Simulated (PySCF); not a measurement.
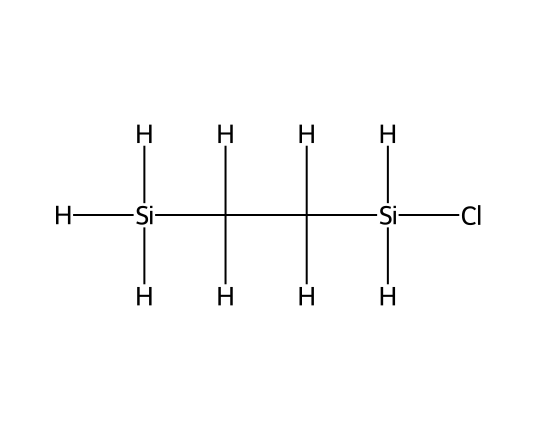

Source: calculation with PySCF.

Give its SMILES.

[SiH3]CC[SiH2]Cl

Give the formula, hydrogens included.

C2H9ClSi2.

An optimisation with PBE0-D3(BJ)/def2-SVP gave a structure of which point group?

C1. Other conformers may differ.

Timing: the PBE0-D3(BJ)/def2-SVP geometry optimisation behind this (14 atoms in its input) took 63 s on one thread of Arm Neoverse V1, with a peak memory of 0.55 GiB. The host was shared with other jobs, which can slow a run.
